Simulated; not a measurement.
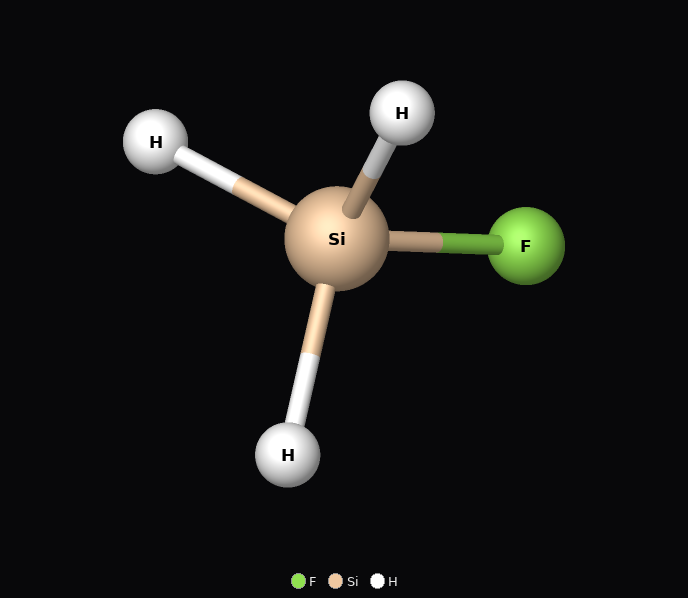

Sticks follow a distance rule. Harmonic vibrations computed with RKS PBE0-D4/def2-TZVP at a stationary point of the same level.

Q: Minimum or transition state?

A: A minimum: no imaginary frequency, and the lowest mode lies at 722 cm⁻¹.

Q: List the wavenumbers.

A: 9 modes: 722, 722, 880, 956, 956, 987, 2248, 2256, 2256 cm⁻¹.

Run time: a run of the PBE0-D4/def2-TZVP vibrational analysis behind this (5 atoms in its input) took 6 s of wall time on 8 threads of Arm Neoverse V1. The host was shared, and the program was a development build.
